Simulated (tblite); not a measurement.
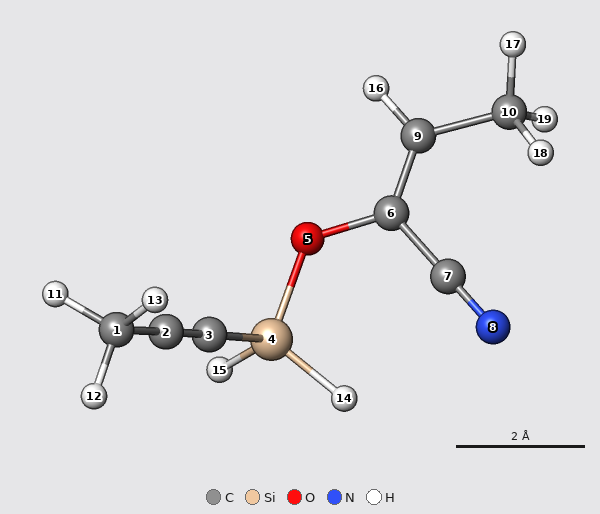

The structure as given in the input (ball-and-stick view, seen at a tilt; atoms are numbered from 1 in the order of the input).

**C₇H₉NOSi: geometry relaxation (part 1 of 2)**

System: C₇H₉NOSi.
Method: GFN2-xTB geometry optimisation, gas phase (tblite 0.8.0).

It belongs to a series of runs on one base structure; here: H on Si replaced by propynyl.

The input
```
{"job": {"kind": "relax", "xc": "GFN2-xTB", "basis": "xTB"}, "charge": 0, "multiplicity": 1}
C     -4.274300     1.436500     0.124000
C     -3.196200     0.468300     0.122400
C     -2.280700    -0.341400     0.156500
Si    -0.951900    -1.559700     0.188300
O      0.364200    -0.961300    -0.740400
C      1.537700    -0.476700    -0.181500
C      1.585100    -0.466700     1.260800
N      1.617700    -0.450000     2.418000
C      2.555400    -0.056100    -0.920900
C      3.791000     0.456800    -0.262200
H     -4.708800     1.472100    -0.920300
H     -5.146300     1.085800     0.769300
H     -3.886700     2.421500     0.465800
H     -0.499500    -1.863900     1.558800
H     -1.392500    -2.831400    -0.396400
H      2.518300    -0.055600    -1.998200
H      4.187400     1.324300    -0.843800
H      3.614600     0.769900     0.767600
H      4.555500    -0.363200    -0.235400
```

The first line tells a small driver script what to run in tblite; the rest is the geometry in Å.

Run on 1 CPU thread, shared host.

Command:
```bash
OMP_NUM_THREADS=1 python <driver script> task.json out
```

Log
```
step      E/eV     max force
  0    -767.53820    2.680
  1    -767.58462    5.670
  2    -767.75101    1.222
  3    -767.78614    0.754
  4    -767.80296    0.929
  5    -767.81969    0.843
  6    -767.83345    0.318
  7    -767.84247    0.297
  8    -767.85432    0.438
  9    -767.86658    0.386
 10    -767.87802    0.247
 11    -767.88918    0.227
 12    -767.90044    0.289
 13    -767.91048    0.334
 14    -767.91842    0.309
 15    -767.92437    0.215
 16    -767.92858    0.177
 17    -767.93174    0.143
 18    -767.93481    0.163
 19    -767.93843    0.185
 20    -767.94277    0.171
 21    -767.94722    0.176
 22    -767.95114    0.143
 23    -767.95470    0.167
 24    -767.95847    0.174
 25    -767.96212    0.161
 26    -767.96435    0.079
 27    -767.96529    0.059
 28    -767.96587    0.056
 29    -767.96652    0.079
 30    -767.96720    0.071
 31    -767.96771    0.043
 32    -767.96811    0.052
 33    -767.96859    0.055
 34    -767.96928    0.074
 35    -767.97003    0.071
 36    -767.97058    0.044
 37    -767.97094    0.046
 38    -767.97127    0.043
 39    -767.97171    0.051
 40    -767.97227    0.054
 41    -767.97287    0.072
 42    -767.97349    0.078
 43    -767.97415    0.066
 44    -767.97481    0.058
 45    -767.97535    0.060
 46    -767.97577    0.052
 47    -767.97619    0.045
 48    -767.97672    0.066
 49    -767.97731    0.057
 50    -767.97782    0.052
 51    -767.97821    0.042
 52    -767.97862    0.074
 53    -767.97921    0.102
 54    -767.97993    0.097
 55    -767.98064    0.087
 56    -767.98128    0.081
 57    -767.98189    0.062
 58    -767.98245    0.085
 59    -767.98291    0.055
 60    -767.98323    0.032
 61    -767.98341    0.032
 62    -767.98381    0.060
 63    -767.98434    0.073
 64    -767.98497    0.055
 65    -767.98550    0.061
 66    -767.98601    0.052
 67    -767.98654    0.064
 68    -767.98700    0.056
 69    -767.98726    0.041
 70    -767.98741    0.036
 71    -767.98754    0.031
 72    -767.98788    0.047
 73    -767.98815    0.046
 74    -767.98846    0.038
 75    -767.98866    0.034
 76    -767.98889    0.038
 77    -767.98920    0.040
 78    -767.98962    0.045
 79    -767.99006    0.045
 80    -767.99043    0.052
 81    -767.99082    0.053
 82    -767.99128    0.073
 83    -767.99172    0.073
 84    -767.99199    0.106
 85    -767.99205    0.059
 86    -767.99228    0.032
 87    -767.99242    0.039
 88    -767.99278    0.048
 89    -767.99312    0.046
 90    -767.99347    0.038
 91    -767.99367    0.023
 92    -767.99377    0.020
 93    -767.99383    0.024
 94    -767.99395    0.034
 95    -767.99413    0.043
 96    -767.99440    0.049
 97    -767.99473    0.069
 98    -767.99520    0.078
 99    -767.99587    0.072
100    -767.99670    0.056
101    -767.99752    0.056
102    -767.99822    0.090
103    -767.99884    0.090
104    -767.99944    0.184
105    -768.00011    0.142
106    -768.00096    0.080
107    -768.00183    0.233
108    -768.00282    0.108
109    -768.00321    0.111
110    -768.00358    0.357
111    -768.00416    0.114
112    -768.00481    0.150
113    -768.00533    0.044
114    -768.00587    0.065
115    -768.00618    0.073
116    -768.00654    0.041
117    -768.00687    0.046
118    -768.00721    0.043
119    -768.00746    0.033
120    -768.00775    0.036
121    -768.00809    0.039
122    -768.00842    0.044
123    -768.00882    0.051
124    -768.00925    0.062
125    -768.00960    0.049
126    -768.00984    0.032
127    -768.00996    0.029
128    -768.01004    0.032
129    -768.01008    0.023
130    -768.01013    0.015
131    -768.01017    0.017
132    -768.01024    0.022
133    -768.01028    0.021
134    -768.01032    0.013
135    -768.01034    0.010
136    -768.01036    0.010
137    -768.01037    0.008
```

Trajectory as extended XYZ (Å, eV, eV/Å), 12 of the 138 frames kept, from step=0 to step=137
```
19
Properties=species:S:1:pos:R:3:forces:R:3 step=0 energy=-767.53820
C    -4.2743    1.4365    0.1240   -1.0280  -0.3350  -0.3380
C    -3.1962    0.4683    0.1224    0.9540  -0.8980   0.2600
C    -2.2807   -0.3414    0.1565   -1.9240   1.8620  -0.1170
Si   -0.9519   -1.5597    0.1883    1.4270  -0.6720  -0.3780
O     0.3642   -0.9613   -0.7404   -0.1330  -0.1970   1.2810
C     1.5377   -0.4767   -0.1815   -1.6660  -0.7080   0.4460
C     1.5851   -0.4667    1.2608    0.2930   0.1890   0.5730
N     1.6177   -0.4500    2.4180    0.0270   0.0200  -1.4140
C     2.5554   -0.0561   -0.9209    0.4530   0.3450   0.2510
C     3.7910    0.4568   -0.2622    0.8860   0.0620  -0.4700
H    -4.7088    1.4721   -0.9203    0.5840   0.3260   0.9800
H    -5.1463    1.0858    0.7693    1.2260   0.4680  -0.4840
H    -3.8867    2.4215    0.4658   -0.4850  -0.6530  -0.3360
H    -0.4995   -1.8639    1.5588   -0.1290   0.1340  -0.2130
H    -1.3925   -2.8314   -0.3964    0.1960   0.1830  -0.2580
H     2.5183   -0.0556   -1.9982   -0.1010  -0.1080   0.0260
H     4.1874    1.3243   -0.8438   -0.1230  -0.7450   0.4810
H     3.6146    0.7699    0.7676   -0.0270  -0.0520  -0.1600
H     4.5555   -0.3632   -0.2354   -0.4310   0.7800  -0.1300
19
Properties=species:S:1:pos:R:3:forces:R:3 step=12 energy=-767.90044
C    -4.2929    1.4265    0.1106    0.1400  -0.1840  -0.0350
C    -3.2073    0.4667    0.1314    0.0200   0.1410  -0.0190
C    -2.2831   -0.3078    0.1393    0.0810  -0.2100   0.0230
Si   -0.9603   -1.6057    0.1937   -0.0460   0.1180  -0.0410
O     0.3601   -1.0391   -0.6240    0.0620   0.0230   0.1030
C     1.4917   -0.4936   -0.1263    0.2020   0.0470  -0.0170
C     1.6180   -0.4262    1.2901    0.0040  -0.0040  -0.1810
N     1.7147   -0.3942    2.4316    0.0340   0.0490   0.1610
C     2.5162   -0.0600   -0.8837   -0.1410  -0.0660   0.2440
C     3.7834    0.4567   -0.2792    0.0710   0.0030  -0.1320
H    -4.6732    1.5187   -0.9081   -0.1010  -0.0510   0.0960
H    -5.0760    1.0814    0.7879   -0.0380   0.0890  -0.1300
H    -3.9422    2.4044    0.4333    0.0410   0.0260   0.0710
H    -0.5873   -1.8551    1.5964   -0.1680  -0.0770  -0.2030
H    -1.2827   -2.7872   -0.6112    0.0270   0.1360   0.0840
H     2.4449   -0.1138   -1.9613    0.0050  -0.0210   0.0730
H     4.1818    1.2946   -0.8516   -0.1230  -0.0040   0.0090
H     3.6327    0.7654    0.7550    0.0190  -0.0270  -0.1020
H     4.5518   -0.3223   -0.2915   -0.0910   0.0110  -0.0050
19
Properties=species:S:1:pos:R:3:forces:R:3 step=25 energy=-767.96212
C    -4.2801    1.4313    0.1058   -0.0190   0.0670  -0.0090
C    -3.1995    0.4762    0.1044    0.0930  -0.0310   0.0150
C    -2.2963   -0.3222    0.0978   -0.0280   0.0330   0.0090
Si   -0.9911   -1.6203    0.1541    0.0180  -0.1330  -0.0320
O     0.4049   -1.0517   -0.4860   -0.0520  -0.0560  -0.0420
C     1.5331   -0.4992    0.0007   -0.1500  -0.0470   0.0370
C     1.6729   -0.3858    1.4081    0.0370   0.0580   0.1180
N     1.7980   -0.2859    2.5447   -0.0440  -0.0280  -0.0630
C     2.5133   -0.0895   -0.8132    0.0320   0.0110  -0.0800
C     3.8032    0.4733   -0.3358   -0.0300  -0.0050   0.0320
H    -4.6810    1.5273   -0.9027   -0.0600   0.0140   0.0030
H    -5.0660    1.0867    0.7787   -0.0110   0.0470  -0.0330
H    -3.9257    2.4090    0.4376   -0.0090  -0.0630   0.0060
H    -0.8187   -2.0386    1.5436    0.0320  -0.0140   0.0400
H    -1.2568   -2.7215   -0.7714    0.0120   0.0830   0.0150
H     2.3721   -0.1987   -1.8794    0.0080  -0.0110   0.0120
H     4.0979    1.3224   -0.9447    0.0240   0.0670  -0.0410
H     3.7274    0.7790    0.7034    0.0490   0.0320   0.0500
H     4.5826   -0.2826   -0.4134    0.0990  -0.0260  -0.0370
19
Properties=species:S:1:pos:R:3:forces:R:3 step=37 energy=-767.97094
C    -4.2759    1.4374    0.0974    0.0130  -0.0110  -0.0020
C    -3.1992    0.4728    0.0977    0.0100   0.0130   0.0270
C    -2.2996   -0.3299    0.1218    0.0270   0.0040  -0.0040
Si   -0.9962   -1.6376    0.1602   -0.0020   0.0020  -0.0020
O     0.4149   -1.0870   -0.4643   -0.0040   0.0180  -0.0100
C     1.5283   -0.5025    0.0240    0.0100   0.0030   0.0020
C     1.6554   -0.3667    1.4310    0.0150  -0.0050  -0.0030
N     1.7686   -0.2734    2.5685   -0.0260   0.0180   0.0330
C     2.5150   -0.0990   -0.7899   -0.0140  -0.0300   0.0010
C     3.8105    0.4855   -0.3462   -0.0160  -0.0120  -0.0170
H    -4.6880    1.5449   -0.9058    0.0110  -0.0180  -0.0030
H    -5.0647    1.1021    0.7712   -0.0030   0.0150  -0.0090
H    -3.9110    2.4076    0.4339    0.0090  -0.0010   0.0070
H    -0.8273   -2.0967    1.5389    0.0070   0.0040   0.0010
H    -1.2675   -2.6869   -0.8142   -0.0090  -0.0150  -0.0170
H     2.3777   -0.2376   -1.8529   -0.0040  -0.0100  -0.0150
H     4.0612    1.3461   -0.9652   -0.0020   0.0050   0.0460
H     3.7830    0.7829    0.6999   -0.0180  -0.0110  -0.0290
H     4.6052   -0.2526   -0.4737   -0.0020   0.0310  -0.0060
19
Properties=species:S:1:pos:R:3:forces:R:3 step=50 energy=-767.97782
C    -4.2455    1.4427    0.1012    0.0050   0.0050  -0.0090
C    -3.1741    0.4742    0.1383    0.0190   0.0030   0.0070
C    -2.2728   -0.3264    0.1634    0.0000  -0.0080   0.0120
Si   -0.9881   -1.6517    0.1642    0.0070   0.0060   0.0110
O     0.4228   -1.1094   -0.4682   -0.0050  -0.0030   0.0330
C     1.5270   -0.5130    0.0290   -0.0030  -0.0130  -0.0010
C     1.6186   -0.3452    1.4358   -0.0400  -0.0110   0.0110
N     1.6652   -0.2370    2.5770    0.0230   0.0260  -0.0280
C     2.5195   -0.1331   -0.7874   -0.0050  -0.0010  -0.0150
C     3.7968    0.4934   -0.3562    0.0010   0.0010   0.0120
H    -4.6289    1.5256   -0.9155   -0.0110   0.0160  -0.0120
H    -5.0561    1.1294    0.7589    0.0160  -0.0060   0.0100
H    -3.8828    2.4181    0.4241    0.0030   0.0030   0.0060
H    -0.7950   -2.1410    1.5300   -0.0210  -0.0070  -0.0230
H    -1.2870   -2.6603   -0.8441   -0.0070  -0.0390   0.0010
H     2.3797   -0.3052   -1.8449    0.0360   0.0020  -0.0380
H     3.9782    1.4018   -0.9296   -0.0080   0.0170   0.0320
H     3.7812    0.7289    0.7047    0.0020   0.0250   0.0140
H     4.6315   -0.1822   -0.5481   -0.0130  -0.0180  -0.0220
19
Properties=species:S:1:pos:R:3:forces:R:3 step=62 energy=-767.98381
C    -4.1999    1.4577    0.1061    0.0060  -0.0090  -0.0070
C    -3.1298    0.4876    0.1643   -0.0120  -0.0040  -0.0050
C    -2.2482   -0.3345    0.2016   -0.0040  -0.0020  -0.0250
Si   -0.9910   -1.6858    0.1653   -0.0300  -0.0370  -0.0360
O     0.4228   -1.1589   -0.4728    0.0080  -0.0220  -0.0160
C     1.5122   -0.5298    0.0147    0.0150   0.0020  -0.0060
C     1.5752   -0.3074    1.4148   -0.0070   0.0090   0.0040
N     1.6047   -0.1482    2.5503    0.0090   0.0180   0.0250
C     2.5167   -0.1582   -0.7915    0.0070   0.0050  -0.0120
C     3.7710    0.5077   -0.3481   -0.0050  -0.0080   0.0000
H    -4.5702    1.5250   -0.9174   -0.0060   0.0240   0.0100
H    -5.0180    1.1457    0.7562    0.0240   0.0130   0.0030
H    -3.8490    2.4404    0.4218    0.0160  -0.0340   0.0040
H    -0.8118   -2.2145    1.5163    0.0150   0.0070   0.0190
H    -1.3089   -2.6861   -0.8503    0.0040   0.0340   0.0230
H     2.4203   -0.3615   -1.8491   -0.0260   0.0000   0.0020
H     3.8831    1.4674   -0.8531   -0.0100   0.0020   0.0100
H     3.7815    0.6680    0.7272   -0.0140   0.0000  -0.0040
H     4.6294   -0.1054   -0.6238    0.0090   0.0020   0.0100
```

The GFN2-xTB geometry optimisation behind this (19 atoms in its input) needed 1.2 s of wall time on one thread of Arm Neoverse V1, with a peak memory of 0.16 GiB. The machine was shared, so the time is rough.
